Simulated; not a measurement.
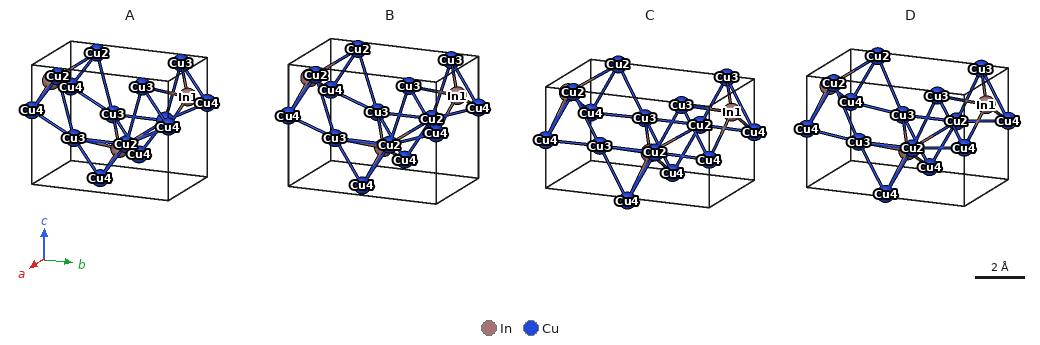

4 geometries from one relaxation of solid InCu3 (a generated structure, set up in Amm2) (coarse preliminary run), in shuffled order. Style: ball-and-stick. Shown: the conventional cell (2 times the calculation's cell), slightly off an axis. Lengths and directions refer to the drawn axes.

Computed with an electronic-structure code, DFT PBE, scalar-relativistic, plane waves, PAW. Set-up: plane-wave cutoff 420 eV; k-point mesh 4 × 4 × 4; occupations gaussian; smearing width 0.1 eV; no spin polarisation; cell and atoms relaxed; force threshold 0.04 eV/Å; at most 70 steps.

Put them in the order of the run, from the start to the converged end.

A, B, D, C. They are steps 0, 2, 4, 12, at +5.988 eV per cell of the calculation, +1.712 eV per cell of the calculation, +0.579 eV per cell of the calculation relative to the last. After 10 accepted moves (12 points after the start) the energy has fallen by 5.988 eV per cell of the calculation. Largest force component: 11 eV/Å at the start, 0.0099 eV/Å at the end. Pressure: 60.18 GPa at the start and 0.00 GPa at the end. At 2 points the geometry stayed and the basis and grid were re-selected for the new cell (energy shift of 98.2 meV per cell of the calculation at most each time). Cu4 moves most relative to the cell: 0.63 Å along −c. Largest moves by element: Cu 0.63 Å, In 0.17 Å. The volume changes by +17.9 %, with a 3.960 → 4.598 Å (+16.1 %), b 6.161 → 7.383 Å (+19.8 %), c 5.119 → 4.338 Å (−15.3 %). Near-neighbour distances that change, for instance: Cu2–Cu4 3.727 → 2.469 Å, In1–Cu4 2.121 → 2.718 Å, Cu2–Cu4 (another image) 1.972 → 2.535 Å, Cu2–Cu4 (another image) 2.139 → 2.445 Å. New bonds form, among them: Cu2–Cu4 (3.73 → 2.47 Å), Cu3–Cu4 (3.73 → 2.47 Å). Bond angles that change, for instance: Cu2–Cu4–Cu3 125.6° → 178.2°, Cu2–Cu4–Cu2 153.8° → 118.6°, Cu4–In1–Cu4 138.0° → 115.5°. The space group stays Amm2 (No. 38). Cost: 78 s on 1 thread of Arm Neoverse V2, with other jobs on the host, peak memory 0.35 GiB.

Limits of the set-up: the k-point mesh is coarse for a cell with partly filled bands.
